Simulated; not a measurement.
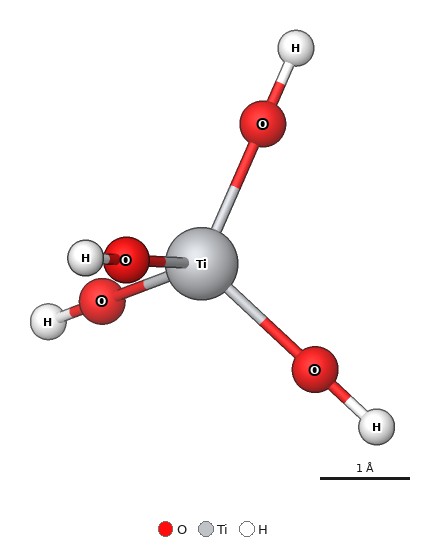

*The structure as given in the input (ball-and-stick view, seen at an oblique angle). Sticks mark near contacts.*

Bond lengths as drawn: H–O 0.95 Å and O–Ti 1.75 Å.

# Run report: TiH4O4 (charge +1), geometry relaxation (part 1 of 2)

TiH4O4, charge +1, multiplicity 2, computed with HF/3-21G, UHF.

The geometry was optimised with HF/3-21G. Figures and captions count atoms from 1; the log counts them from 0 in places.

Input
```yaml
basis:
  gaussian:
    orbitals: 3-21G.json
crystal:
  periodic: [false, false, false]
  atoms:
    - symbol: O
      position_ang: [-0.201128, 1.056979, -1.382873]
    - symbol: Ti
      position_ang: [0.000004, 0.000002, 0.000024]
    - symbol: O
      position_ang: [1.668848, -0.525191, 0.095866]
    - symbol: O
      position_ang: [-1.042756, -1.397028, -0.176093]
    - symbol: O
      position_ang: [-0.424942, 0.865250, 1.463180]
    - symbol: H
      position_ang: [-0.310188, 1.630035, -2.132627]
    - symbol: H
      position_ang: [2.573625, -0.809981, 0.147715]
    - symbol: H
      position_ang: [-1.608150, -2.154402, -0.271666]
    - symbol: H
      position_ang: [-0.655302, 1.334326, 2.256475]
relax: {}
magnetization:
  spin_polarized: true
  initial_magnetization: 1
hamiltonian:
  xc: hf
total_charge: 1
```

Run on 1 thread of Arm Neoverse N1, 98 GiB of memory available, shared host.

Launch command:
```bash
dft run molecule.yaml --threads 1 --pin off --max-ram 3480MiB --events-out events.jsonl --progress --plain --runs-dir runs
```

What the program printed
```
The last accepted step is kept in runs//last_step.txt (removed where the run ends without a failure and the disk answers)
Functional definition: HF
  name "HF"
  exchange = exact_x
  correlation = 0
758 factors; integrals over basis functions are off by at most 2.9e-4 eV
mean field evaluation 1: about -31126.9071 eV, gradient 5.6e1 eV
mean field evaluation 2: about -31127.0087 eV, gradient 5.6e1 eV
mean field evaluation 4: about -31138.1202 eV, gradient 6.2e0 eV
mean field evaluation 8: about -31138.7124 eV, gradient 9.4e-1 eV
mean field evaluation 16: about -31138.8594 eV, gradient 2.8e-1 eV
mean field evaluation 32: about -31139.0252 eV, gradient 6.6e-5 eV
mean field evaluation 64: about -31139.0228 eV, gradient 1.9e-1 eV
mean field evaluation 96: about -31139.0245 eV, gradient 7.5e-4 eV
mean field evaluation 128: about -31139.0242 eV, gradient 8.9e-2 eV
mean field evaluation 160: about -31138.4716 eV, gradient 8.1e-1 eV
mean field evaluation 192: about -31138.9671 eV, gradient 9.0e-1 eV
mean field evaluation 224: about -31136.3580 eV, gradient 2.4e0 eV
mean field evaluation 256: about -31138.6060 eV, gradient 1.6e0 eV
mean field evaluation 288: about -31136.0384 eV, gradient 6.9e0 eV
mean field evaluation 320: about -31138.6845 eV, gradient 5.5e0 eV
mean field evaluation 352: about -31139.0245 eV, gradient 6.3e-3 eV
mean field evaluation 384: about -31139.0115 eV, gradient 5.4e-1 eV
mean field evaluation 416: about -31138.0786 eV, gradient 3.2e0 eV
mean field evaluation 448: about -31135.1666 eV, gradient 1.8e1 eV
mean field evaluation 480: about -31139.0253 eV, gradient 1.4e-6 eV
mean field evaluation 512: about -31139.0198 eV, gradient 3.1e-1 eV
mean field evaluation 544: about -31139.0249 eV, gradient 2.5e-3 eV
mean field evaluation 576: about -31138.5999 eV, gradient 6.2e-1 eV
mean field evaluation 608: about -31139.0252 eV, gradient 1.4e-2 eV
mean field evaluation 640: about -31137.7318 eV, gradient 7.4e-1 eV
mean field evaluation 672: about -31138.8546 eV, gradient 2.6e-1 eV
mean field -31139.02528311 eV, -1144.3380723647 hartree, gradient 1.4e-6 eV, S^2 0.762882; 6 other end points of the search recorded, 0 dependent functions left out
the calculation of the forces begins
reference -31139.02528311 eV, -1144.3380723647 hartree; 29, 28 occupied and 44, 45 virtual orbitals, 758 factors
relax step   1: F+E_penalty+E_count = -31139.02528311 eV  Δ(F+E_penalty+E_count) = +0.000e0 eV  max|allowed force component| = 9.889e0 eV/Å  Δτ_max = 0.0000 Å  (1066 SCF iters, accepted)
these checks for a lower state are left out or cut short: starts, cluster_reference, orbital_swaps, neighbouring_geometries, increment
758 factors; integrals over basis functions are off by at most 2.9e-4 eV
mean field evaluation 704: about -31140.1237 eV, gradient 4.5e-4 eV
mean field -31140.12367241 eV, -1144.3784374270 hartree, gradient 3.1e-8 eV, S^2 0.755763; 1 other end points of the search recorded, 0 dependent functions left out
[... from here on the field's lines of each further geometry are left out, up to the last ...]
relax step   2: F+E_penalty+E_count = -31140.12367241 eV  Δ(F+E_penalty+E_count) = -1.098e0 eV  max|allowed force component| = 3.090e0 eV/Å  Δτ_max = 0.1552 Å  (152 SCF iters, accepted)
relax step   3: F+E_penalty+E_count = -31140.33663460 eV  Δ(F+E_penalty+E_count) = -2.130e-1 eV  max|allowed force component| = 6.853e-1 eV/Å  Δτ_max = 0.0821 Å  (70 SCF iters, accepted)
relax step   4: F+E_penalty+E_count = -31140.36279860 eV  Δ(F+E_penalty+E_count) = -2.616e-2 eV  max|allowed force component| = 1.469e-1 eV/Å  Δτ_max = 0.0534 Å  (109 SCF iters, accepted)
relax step   5: F+E_penalty+E_count = -31140.36619970 eV  Δ(F+E_penalty+E_count) = -3.401e-3 eV  max|allowed force component| = 7.708e-2 eV/Å  Δτ_max = 0.0253 Å  (105 SCF iters, accepted)
relax step   6: F+E_penalty+E_count = -31140.36857109 eV  Δ(F+E_penalty+E_count) = -2.371e-3 eV  max|allowed force component| = 7.233e-2 eV/Å  Δτ_max = 0.0290 Å  (104 SCF iters, accepted)
relax step   7: F+E_penalty+E_count = -31140.36989640 eV  Δ(F+E_penalty+E_count) = -1.325e-3 eV  max|allowed force component| = 4.269e-2 eV/Å  Δτ_max = 0.0205 Å  (106 SCF iters, accepted)
relax step   8: F+E_penalty+E_count = -31140.37002554 eV  Δ(F+E_penalty+E_count) = -1.291e-4 eV  max|allowed force component| = 6.065e-3 eV/Å  Δτ_max = 0.0041 Å  (100 SCF iters, accepted)
relax step   9: F+E_penalty+E_count = -31140.37020609 eV  Δ(F+E_penalty+E_count) = -1.805e-4 eV  max|allowed force component| = 5.203e-2 eV/Å  Δτ_max = 0.0304 Å  (111 SCF iters, accepted)
relax step  10: F+E_penalty+E_count = -31140.37040116 eV  Δ(F+E_penalty+E_count) = -1.951e-4 eV  max|allowed force component| = 1.502e-2 eV/Å  Δτ_max = 0.0153 Å  (109 SCF iters, accepted)
relax step  11: F+E_penalty+E_count = -31140.37108791 eV  Δ(F+E_penalty+E_count) = -6.868e-4 eV  max|allowed force component| = 3.582e-2 eV/Å  Δτ_max = 0.0468 Å  (114 SCF iters, accepted)
relax step  12: F+E_penalty+E_count = -31140.37214508 eV  Δ(F+E_penalty+E_count) = -1.057e-3 eV  max|allowed force component| = 2.130e-1 eV/Å  Δτ_max = 0.0889 Å  (66 SCF iters, accepted)
relax step  13: F+E_penalty+E_count = -31140.37390733 eV  Δ(F+E_penalty+E_count) = -1.762e-3 eV  max|allowed force component| = 2.890e-1 eV/Å  Δτ_max = 0.0294 Å  (67 SCF iters, accepted)
relax step  14: F+E_penalty+E_count = -31140.37579246 eV  Δ(F+E_penalty+E_count) = -1.885e-3 eV  max|allowed force component| = 4.174e-1 eV/Å  Δτ_max = 0.0536 Å  (67 SCF iters, accepted)
relax step  15: F+E_penalty+E_count = -31140.37793163 eV  Δ(F+E_penalty+E_count) = -2.139e-3 eV  max|allowed force component| = 2.386e-1 eV/Å  Δτ_max = 0.0383 Å  (66 SCF iters, accepted)
relax step  16: F+E_penalty+E_count = -31140.37913031 eV  Δ(F+E_penalty+E_count) = -1.199e-3 eV  max|allowed force component| = 3.183e-2 eV/Å  Δτ_max = 0.0302 Å  (69 SCF iters, accepted)
relax step  17: F+E_penalty+E_count = -31140.37948461 eV  Δ(F+E_penalty+E_count) = -3.543e-4 eV  max|allowed force component| = 8.641e-3 eV/Å  Δτ_max = 0.0125 Å  (67 SCF iters, accepted)
relax step  18: F+E_penalty+E_count = -31140.37956266 eV  Δ(F+E_penalty+E_count) = -7.804e-5 eV  max|allowed force component| = 5.561e-3 eV/Å  Δτ_max = 0.0109 Å  (70 SCF iters, accepted)
the calculation of the forces begins
reference -31140.37959662 eV, -1144.3878424685 hartree; 29, 28 occupied and 44, 45 virtual orbitals, 758 factors
relax step  19: F+E_penalty+E_count = -31140.37959662 eV  Δ(F+E_penalty+E_count) = -3.397e-5 eV  max|allowed force component| = 5.438e-3 eV/Å  Δτ_max = 0.0071 Å  (69 SCF iters, accepted)
758 factors; integrals over basis functions are off by at most 4.3e-4 eV
mean field evaluation 1024: about -31140.2864 eV, gradient 4.4e-1 eV
mean field evaluation 1056: about -31140.2354 eV, gradient 5.2e-1 eV
mean field evaluation 1088: about -31135.8988 eV, gradient 1.9e0 eV
mean field evaluation 1120: about -31139.9650 eV, gradient 5.8e0 eV
mean field evaluation 1152: about -31139.7504 eV, gradient 2.4e0 eV
mean field evaluation 1184: about -31134.6020 eV, gradient 1.2e1 eV
```

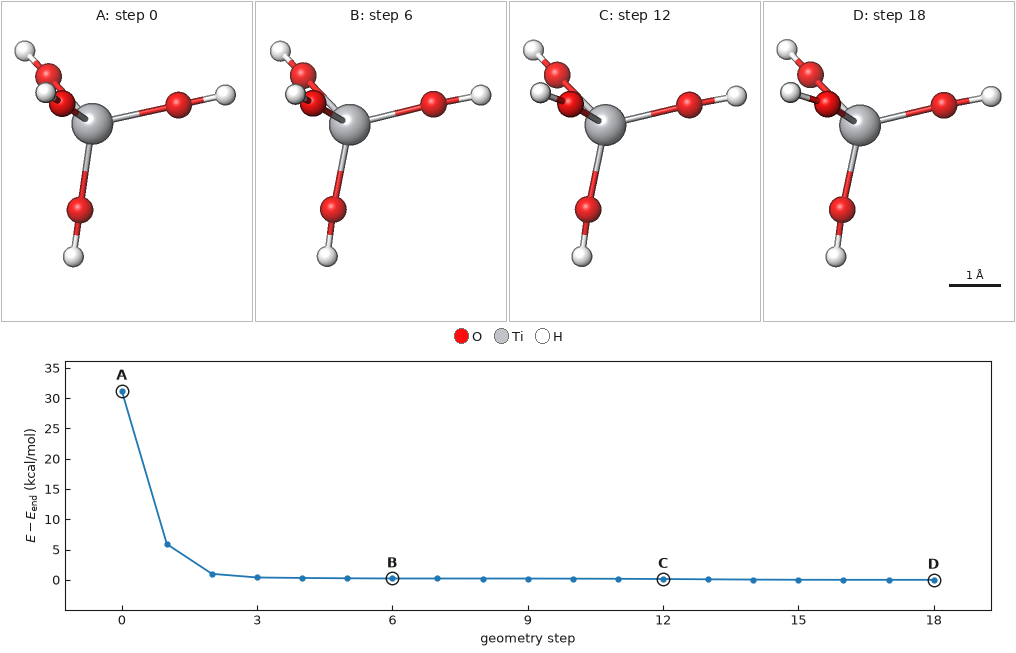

*Frames of the relaxation (ball-and-stick view, seen at a tilt) above the curves, on which the letters mark them (the first geometry is step 0 here and step 1 in the log).*

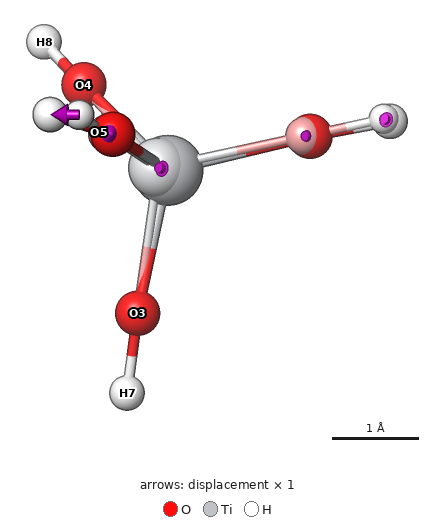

*Start (faint) and end (solid) with the displacements as pink arrows, at true length (ball-and-stick view, seen at a tilt). The two geometries are laid on each other by the best rigid fit.*

After 18 geometry steps the energy has fallen by 31.2 kcal/mol. Largest force component: 9.9 eV/Å at the start, 0.0054 eV/Å at the end. H9 moves most after the best rigid fit: 0.34 Å. By element the largest moves are H 0.34 Å, O 0.22 Å, Ti 0.19 Å. Among the contacts that change: Ti2–O5 1.752 → 2.096 Å, O1–Ti2 1.752 → 1.710 Å, O5–H9 0.950 → 0.985 Å, O1–H6 0.950 → 0.959 Å. Among the angles that change: Ti2–O5–H9 180.0° → 149.2°, Ti2–O4–H8 180.0° → 170.6°, O3–Ti2–O5 109.5° → 100.8°. (Atoms are counted from 1 in the order of the input.)

```
mean field -31140.37959662 eV, -1144.3878424685 hartree, gradient 3.3e-7 eV, S^2 0.754461; 3 other end points of the search recorded, 0 dependent functions left out
the calculation of the forces begins
reference -31140.37959662 eV, -1144.3878424685 hartree; 29, 28 occupied and 44, 45 virtual orbitals, 758 factors
Total energy: -31140.37959662 eV, -1144.3878424685 hartree
Atom 0 at    -0.193747     1.037041    -1.486659 Å, force     0.002068    -0.000506     0.000735 eV/Å
Atom 1 at     0.038101    -0.041246    -0.179947 Å, force     0.001764     0.000373    -0.001864 eV/Å
Atom 2 at     1.664108    -0.480556     0.126770 Å, force    -0.000767     0.001856     0.001384 eV/Å
Atom 3 at    -1.077185    -1.340773    -0.128382 Å, force    -0.000187     0.003212     0.002038 eV/Å
Atom 4 at    -0.401446     1.067240     1.544222 Å, force    -0.005438    -0.003214    -0.004281 eV/Å
Atom 5 at    -0.278144     1.560135    -2.285449 Å, force    -0.000526    -0.000396    -0.000176 eV/Å
Atom 6 at     2.574968    -0.778185     0.158794 Å, force     0.000333    -0.000889    -0.000973 eV/Å
Atom 7 at    -1.637452    -2.111134    -0.235666 Å, force    -0.000570    -0.001550    -0.000837 eV/Å
Atom 8 at    -0.689193     1.087468     2.486319 Å, force     0.003322     0.001115     0.003974 eV/Å
Dipole moment:    -0.157665     0.079768     0.540258 e Å
```

Trajectory as extended XYZ (Å, eV, eV/Å), 19 frames, from step=1 to step=19
```
9
Properties=species:S:1:pos:R:3:forces:R:3 step=1 energy=-31139.02528
O    -0.2011    1.0570   -1.3829   -0.0445  -0.7241   2.2657
Ti    0.0000    0.0000    0.0000    2.6452  -5.7700  -9.8893
O     1.6688   -0.5252    0.0959   -2.0514   1.1761   0.9608
O    -1.0428   -1.3970   -0.1761    0.8905   2.0030   0.9251
O    -0.4249    0.8652    1.4632   -1.2600   2.9239   5.0676
H    -0.3102    1.6300   -2.1326    0.0194   0.0911  -0.4780
H     2.5736   -0.8100    0.1477    0.4456  -0.2812  -0.2609
H    -1.6081   -2.1544   -0.2717   -0.1485  -0.3986  -0.2373
H    -0.6553    1.3343    2.2565   -0.4964   0.9797   1.6462
9
Properties=species:S:1:pos:R:3:forces:R:3 step=2 energy=-31140.12367
O    -0.2136    1.0617   -1.4055   -0.0535  -0.1306   0.6129
Ti    0.0268   -0.0747   -0.1333    0.9991  -1.8623  -3.0903
O     1.6772   -0.5160    0.1203   -0.6339   0.3712   0.3127
O    -1.0611   -1.4093   -0.1903    0.1736   0.5321   0.2870
O    -0.4043    0.8616    1.4703   -0.5013   1.1718   2.0335
H    -0.3384    1.6729   -2.1316    0.0488  -0.0911  -0.1239
H     2.5932   -0.7790    0.2244   -0.0349  -0.0698  -0.1663
H    -1.6529   -2.1596   -0.2470    0.0557  -0.0713  -0.1336
H    -0.6270    1.3424    2.2927   -0.0536   0.1502   0.2680
9
Properties=species:S:1:pos:R:3:forces:R:3 step=3 energy=-31140.33663
O    -0.2188    1.0496   -1.4259   -0.0641   0.1518   0.0443
Ti    0.0270   -0.0980   -0.1805    0.2349  -0.4176  -0.6853
O     1.6608   -0.5054    0.1305    0.0310   0.0610   0.1456
O    -1.0643   -1.4157   -0.2135   -0.1186  -0.0071   0.1223
O    -0.3970    0.8877    1.5284   -0.2001   0.3856   0.6446
H    -0.3379    1.6524   -2.1615    0.0401  -0.0875  -0.0412
H     2.5770   -0.7666    0.2383   -0.0266  -0.0400  -0.0998
H    -1.6496   -2.1718   -0.2808    0.0671  -0.0089  -0.0798
H    -0.5973    1.3677    2.3650    0.0363  -0.0373  -0.0507
```

Time and hardware: the run behind this (9 atoms in its input) took 2.2 min of wall time on one thread of Arm Neoverse N1. The machine was shared, so the time is rough. The program was a development build.
